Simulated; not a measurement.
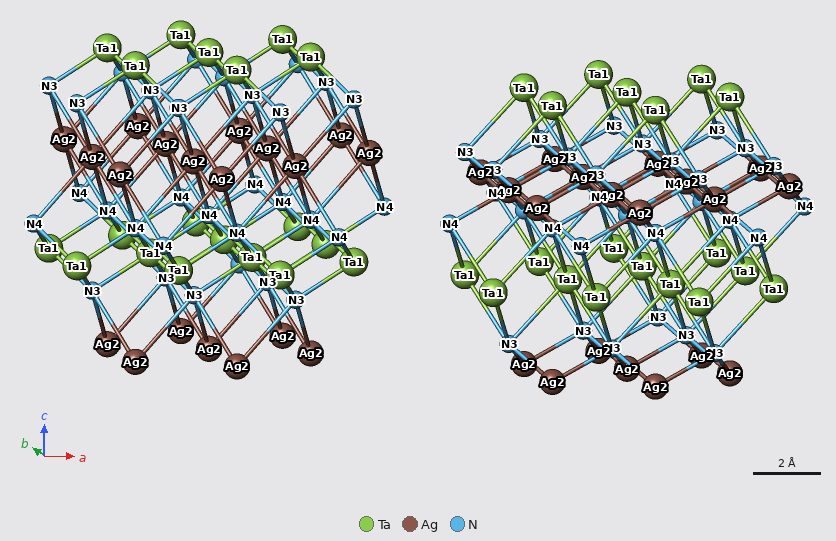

Two geometries of a crystal of TaAgN₂ (built on the layered alpha-NaFeO2 type) (coarse preliminary run), drawn at one scale. One is the start of a relaxation, the other its converged end. The picture is a ball-and-stick view of the atoms within 5.8 Å of the atom that moves most (axes of the conventional cell (3 times the calculation's cell)), seen slightly off an axis. Lengths and directions refer to the drawn axes.

Theory: DFT PBE, scalar-relativistic, plane waves, PAW. Set-up: plane-wave cutoff 420 eV; k-point mesh 6 × 6 × 6; occupations gaussian; smearing width 0.1 eV; no spin polarisation; cell and atoms relaxed; force threshold 0.04 eV/Å; at most 70 steps.

Q: Which of the two is the end point?

A: The left one is the relaxed one. Case: layered alpha-NaFeO2 type (R-3m, No. 166). The largest moves relative to the cell, 0.95 Å, are those of N3 and N4. N4 goes along −c. Ta and Ag stay in place. The volume changes by +4.6 %, with a = b 3.188 → 3.149 Å (−1.2 %), c 16.826 → 18.040 Å (+7.2 %). Near-neighbour distances that change, for instance: Ag2–N3 2.063 → 2.661 Å, Ta1–N3 2.626 → 2.106 Å, Ta1–Ta1 3.188 → 3.149 Å. Bond angles that change, for instance: N3–Ag2–N3 101.2° → 72.5°, N3–Ag2–N4 78.8° → 107.5°, Ag2–N4–Ag2 101.2° → 72.5°. The space group stays R-3m (No. 166). After 8 accepted moves (11 points after the start) the energy has fallen by 1800 meV per atom. The largest force component goes from 5 to 0.0047 eV/Å. The pressure goes from 2.93 to 0.00 GPa. The line search rejected the trial step at point 6 of the run. The SCF was repeated twice at an unchanged geometry on a basis and grid sized afresh for the cell, which shifted the energy by 2.6 meV per atom at most.

The PBE cell relaxation behind this (4 atoms in its input) took 9.3 s on one thread of AMD EPYC 9R45 (Zen 5), with a peak memory of 0.44 GiB. Launch command: `dft run input.yaml --threads 1 --pin off --max-ram 2560MiB --backend cpu --events-out ev --progress --plain --runs-dir out`. The host was shared with other jobs. The program was a development build.
